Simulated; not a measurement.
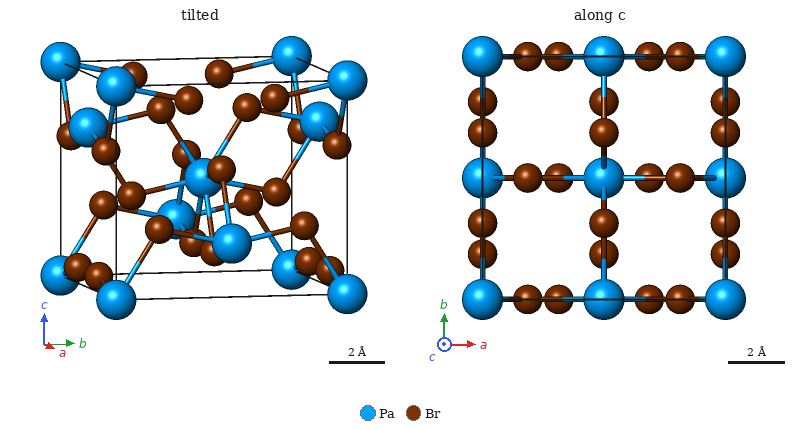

View slightly off an axis and along the c axis, drawn as a ball-and-stick model. The box is the conventional unit cell; atoms on or close to its faces, edges and corners are drawn wherever they repeat.

Cell: a = 8.75 Å, b = 8.75 Å, c = 7.91 Å, α = 90.00°, β = 90.00°, γ = 90.00°.

> What composition does the cell have?

PaBr4. The cell holds 4 Pa, 16 Br, counting shared atoms by their share.

> State the space group and its number.

I4_1/amd (No. 141), with Pa on 4a and Br on 16h.

> What surrounds each Pa atom?

Each Pa has eight Br at about 2.8 to 3.0 Å.

> Describe the environment of the Br atoms.

Each Br has two Pa in a bent arrangement at about 2.8 to 3.0 Å.

> Describe the bonded network.

The bonds build a three-dimensional framework.

Provenance: a structure type known for this compound. It was relaxed at fixed volume with DFT PBEsol, scalar-relativistic, plane waves, PAW.

The PBEsol fixed-volume relaxation behind this (10 atoms in its input) took 14 s of wall time on 8 threads of Arm Neoverse V2, with a peak memory of 1.3 GiB. The host was shared, so the time is rough. The program was a development build.
